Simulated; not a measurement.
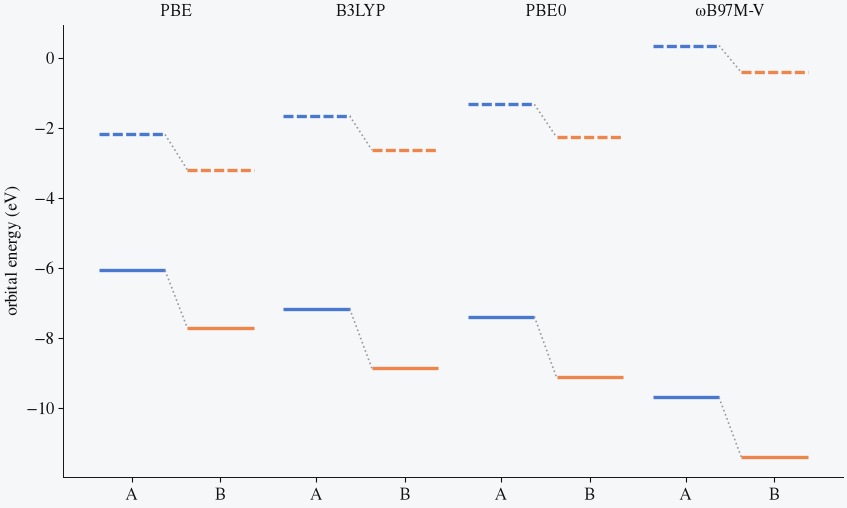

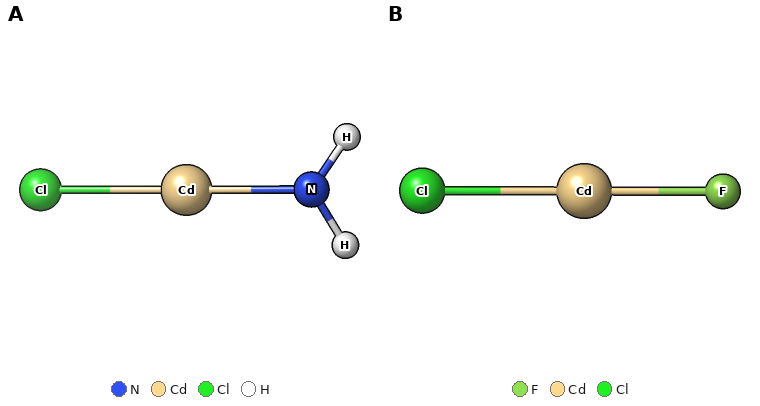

One change: A, CdNH₂Cl (SMILES [NH2][Cd][Cl]), becomes B, CdClF (SMILES [F][Cd][Cl]). NH₂ on Cd is replaced by F. HOMO (solid) and LUMO (dashed) computed in def2-TZVPP at PBE0-D4/def2-TZVP geometries, both minima by their frequencies, gas phase. Empty levels above zero depend strongly on the basis.

### What does the change do to HOMO and LUMO?

PBE: the HOMO falls by 1.63 eV, the LUMO falls by 1.00 eV, and the separation goes from 3.88 to 4.51 eV. B3LYP: the HOMO falls by 1.70 eV, the LUMO falls by 0.97 eV, and the separation goes from 5.51 to 6.23 eV. PBE0: the HOMO falls by 1.74 eV, the LUMO falls by 0.94 eV, and the separation goes from 6.06 to 6.86 eV. ωB97M-V: the HOMO falls by 1.70 eV, the LUMO falls by 0.76 eV, and the separation goes from 10.04 to 10.98 eV.

### Do the functionals agree on the effect?

They agree on the direction for both levels; the HOMO shift lies between −1.74 and −1.63 eV and the LUMO shift between −1.00 and −0.76 eV, while the separations themselves differ by up to 6.5 eV between functionals.

Known limits of this run: core potentials past krypton.
